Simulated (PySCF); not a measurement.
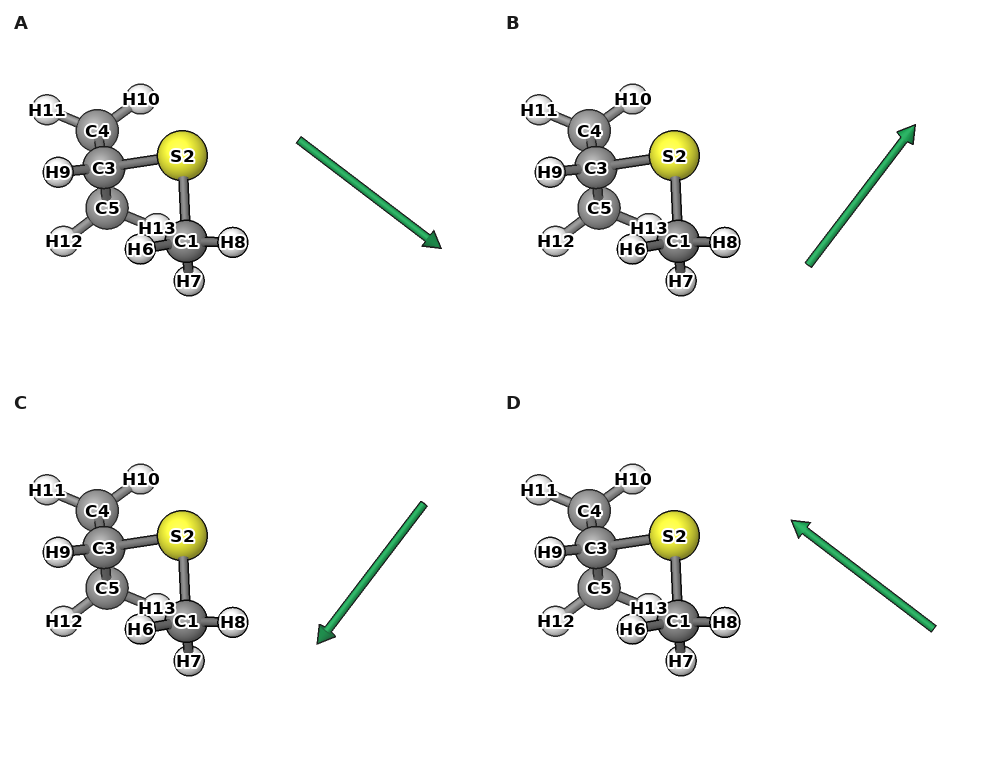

The same molecule four times, each with an arrow. Computed geometry: GFN2-xTB optimisation. No frequency run is at hand to confirm it as a minimum. Method: CAM-B3LYP/def2-SVPD, gas phase (PySCF 2.14.0).

Which arrow points along the dipole moment, from the negative to the positive end?

C. The dipole moment is 1.71 D; it points from the side of S2, H10 to the side of H12 (the outermost atoms at the two ends).

Time and hardware: the TDDFT CAM-B3LYP/def2-SVPD run behind this (13 atoms in its input) took 19 s on one thread (processor not recorded).
